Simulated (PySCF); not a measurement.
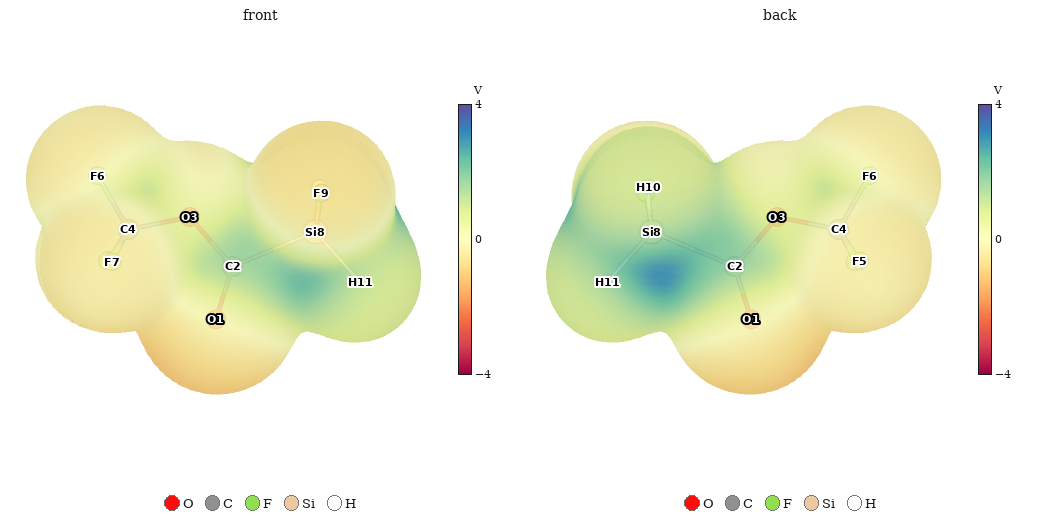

Figure 1: C₂H₂F₄O₂Si (SMILES O=C(OC(F)(F)F)[SiH2]F). The molecular electrostatic potential painted on the density surface at 0.002 e/bohr³, seen from the front and from behind; the colour scale runs from red (negative) to blue (positive).

Geometry: GFN2-xTB.

Theory: CAM-B3LYP/def2-SVPD, SCF density, gas phase in PySCF 2.14.0.

```yaml
atoms:
  - { symbol: O, position_ang: [-0.2086, -1.7175, -0.0624] }
  - { symbol: C, position_ang: [0.2520, -0.6236, -0.0298] }
  - { symbol: O, position_ang: [-0.5541, 0.5183, -0.0813] }
  - { symbol: C, position_ang: [-1.8888, 0.3820, -0.1431] }
  - { symbol: F, position_ang: [-2.2966, -0.2628, -1.2358] }
  - { symbol: F, position_ang: [-2.4348, 1.5932, -0.1764] }
  - { symbol: F, position_ang: [-2.4036, -0.2541, 0.9059] }
  - { symbol: Si, position_ang: [2.0864, -0.0581, 0.0858] }
  - { symbol: F, position_ang: [2.1662, 0.7826, 1.4458] }
  - { symbol: H, position_ang: [2.3627, 0.8708, -0.9930] }
  - { symbol: H, position_ang: [2.9245, -1.2282, 0.2583] }
```

Q: Which sites attract a positive test charge, and which a negative one?

A: A positive charge is drawn to the negative regions and a negative charge to the positive ones. The most negative region (about −1.1 V) lies over O1, the most positive (about +2.9 V) over Si8. O1 is a likely acceptor of a hydrogen bond.

Q: How polar is the molecule by this calculation?

A: Its dipole moment is 3.22 D.

Timing: the TDDFT CAM-B3LYP/def2-SVPD run behind this (11 atoms in its input) needed 2.7 min of wall time on one thread of Intel Xeon at 2.5 GHz, with a peak memory of 0.97 GiB. The host was shared with other jobs.
